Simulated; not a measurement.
## Electronic structure of BClFH$_{3}$Si in real space

Input

```
crystal:
  periodic: [false, false, false]
  atoms:
    - {symbol: B, position_ang: [0.415261, 0.982441, 0.584528]}
    - {symbol: Si, position_ang: [-0.436144, -0.541798, -0.386429]}
    - {symbol: F, position_ang: [-0.710721, -0.248526, -1.930489]}
    - {symbol: Cl, position_ang: [1.051278, -1.958397, -0.246741]}
    - {symbol: H, position_ang: [0.343394, 1.044734, 1.774975]}
    - {symbol: H, position_ang: [1.078732, 1.787226, 0.004711]}
    - {symbol: H, position_ang: [-1.680699, -1.133680, 0.153743]}
basis:
  gaussian: {orbitals: def2-TZVPP}
hamiltonian: {xc: pbe0, dispersion: d4}
output: {orbitals: {seedname: orbitals}}
```

Launched as:

```sh
dft run in.yaml --threads 2 --pin off --events-out ev --progress --plain --max-ram 4352MiB
```

Geometry: PBE0-D4/def2-TZVP.

Computed with an electronic-structure code, RKS PBE0-D4/def2-TZVPP.

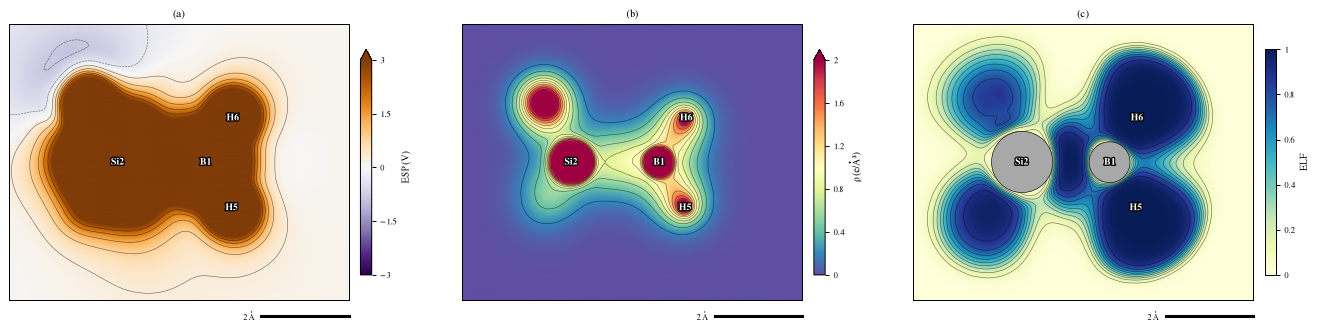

Figure 1. (a) molecular electrostatic potential; (b) total electron density; (c) electron localisation function on the plane of atoms Si2, B1 and H5. Grey discs cover the atomic cores in the ELF map.

Describe what can be read from this map.

Answer. The plane passes through B, Si and H nuclei.
Si–B (2.00 Å): ρ is about 0.86 e/Å³ halfway; the ELF peaks at about 1 between the atoms, as expected for a shared electron pair.
B–H (1.19 Å): the density is about 1.3 e/Å³ at the midpoint; the ELF climbs to about 1 towards the hydrogen, as it does in any bond to H: an ordinary covalent bond to hydrogen.
The ELF also peaks beside F3, away from the bonds: lone-pair regions.
In this plane, outside the dense part of the molecule, the potential is most negative (−0.9 V) near F3, which lies off the plane.

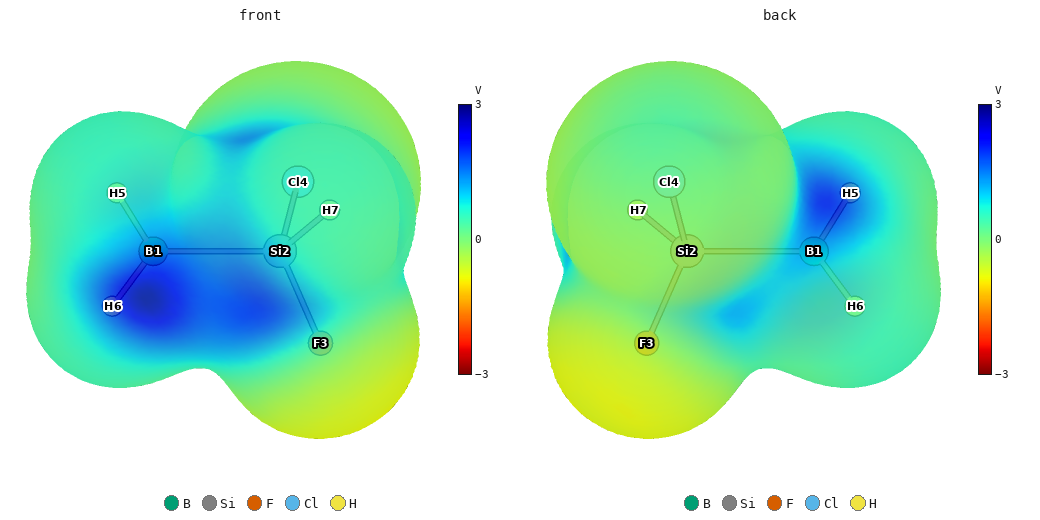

Figure 2. The electrostatic potential painted on the density surface at 0.002 e/bohr³, seen from the front and from behind; red is negative and blue positive.

Describe the electrostatic potential map.

Answer. The most negative region (about −0.8 V) lies over F3, the most positive (about +2.4 V) over B1.

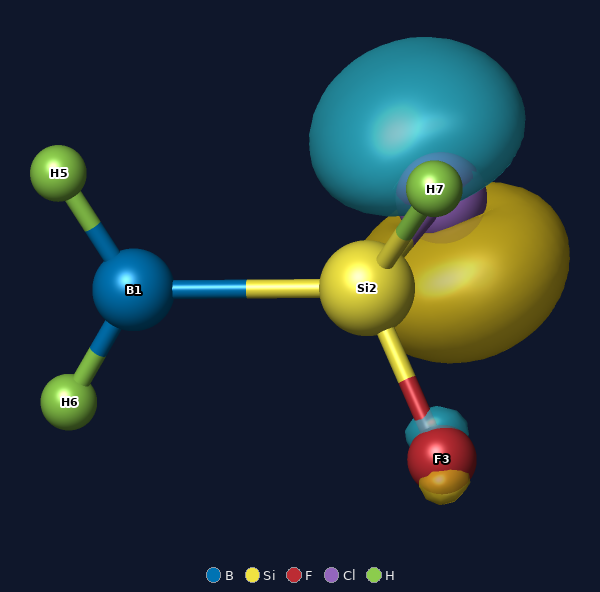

Figure 3. The HOMO−1 at ±0.2 Å⁻³ᐟ² (yellow and cyan are the two phases), seen across its widest extent.

Where does this orbital lie, and at what energy?

Answer. It lies mainly on Cl4 (about 85 %); largely a lone pair of Cl4. Its energy is −9.67 eV.

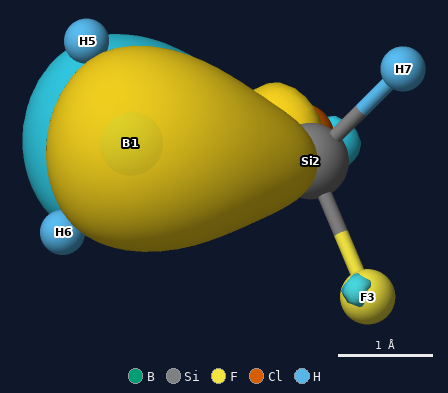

Figure 4. One frontier orbital at ±0.15 Å⁻³ᐟ² (yellow and cyan are the two phases), seen at a tilt.

Which orbital is it: HOMO or LUMO?

Answer. The LUMO, at −2.90 eV. By Hirshfeld shares it lies mainly on B1 (about 60 %), Si2 (about 20 %), Cl4 (about 5 %), H5 (about 5 %) and H6 (about 5 %).

Time and hardware: the PBE0-D4/def2-TZVPP single point behind this (7 atoms in its input) needed 2.2 s on 2 threads of Arm Neoverse V2. The host was shared with other jobs. The program was a development build.
